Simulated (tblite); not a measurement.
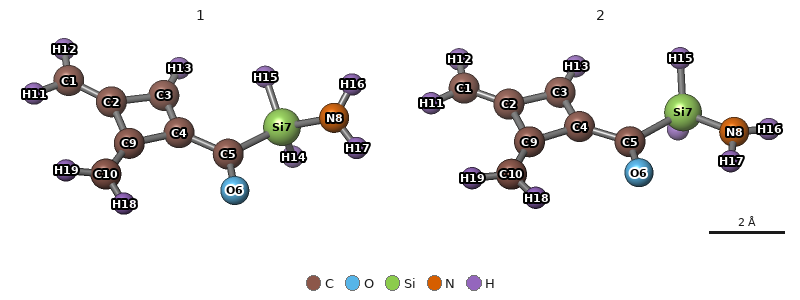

Two geometries of C₇H₉NOSi, drawn at one scale. One is the start of a relaxation, the other its converged end. The picture is a ball-and-stick view, seen from a free direction.

Theory: tblite 0.8.0, GFN2-xTB geometry optimisation, gas phase. 

Which of the two is the end point?

Answer. Structure 2 is the relaxed one. Over 126 geometry steps the energy falls by 48.1 kJ/mol. The largest move after the best rigid fit is that of H16, 1.35 Å. By element the largest moves are H 1.35 Å, O 0.55 Å, N 0.41 Å, Si 0.40 Å, C 0.37 Å. Near-neighbour distances that change, for instance: C5–Si7 1.852 → 1.922 Å, Si7–N8 1.775 → 1.708 Å, C3–C4 1.314 → 1.365 Å, C5–O6 1.256 → 1.222 Å. Bond angles that change, for instance: C5–Si7–N8 112.7° → 102.1°, Si7–N8–H16 115.4° → 122.9°, C5–Si7–H15 105.2° → 110.7°. Among other motions, torsion angles change about Si7–N8 by about 60°, C5–Si7 by about 35°.

Run time: the GFN2-xTB geometry optimisation behind this (19 atoms in its input) took 1.2 s of wall time on one thread of Arm Neoverse V1, with a peak memory of 0.18 GiB. The host was shared with other jobs, which can slow a run.
